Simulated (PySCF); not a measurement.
```xyz
14
charge 0, multiplicity 1
N     3.0706   -0.5431   -2.4566
C     2.3315   -0.4804   -1.5640
C     1.3610   -0.2406   -0.5197
C     0.7740   -0.9398    0.5036
C    -0.1723    0.1895    0.8613
C    -1.3589    0.3386   -0.0849
C    -2.5271   -0.3337    0.2315
N    -3.5217   -0.8691    0.5241
C    -0.7075    1.0919   -0.8955
C     0.5866    0.9833   -0.1727
H     0.8656   -1.9528    0.8043
H    -0.2019    0.5337    1.9034
H    -0.9493    1.5274   -1.8502
H     1.0847    1.9922   -0.0108
```

Geometry: a frame of a GFN2-xTB molecular-dynamics simulation, not a minimum.

What structure does this define?

Formula C₈H₄N₂. As SMILES it reads `N#CC1=C[C@@H]2C(C#N)=C[C@H]12`. Independent rings (smallest set): 2 of 4 members. Among its groups: nitrile, alkene. Coordination, clear cases only: 2 C linear; 1 C trigonal planar.

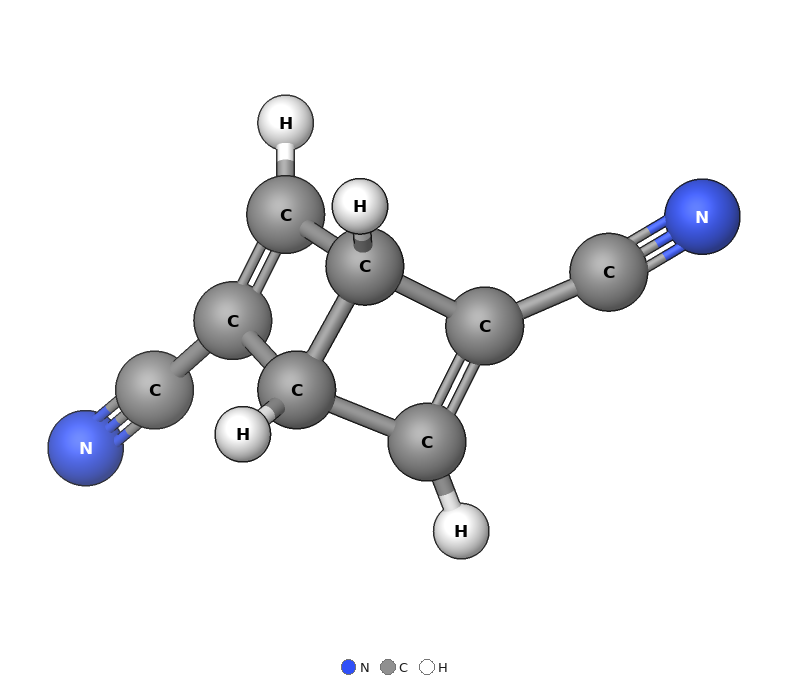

Timing: the PBE0/pcSseg-1 NMR shielding run behind this (14 atoms in its input) needed 66 s (wall time) on one thread (processor not recorded).
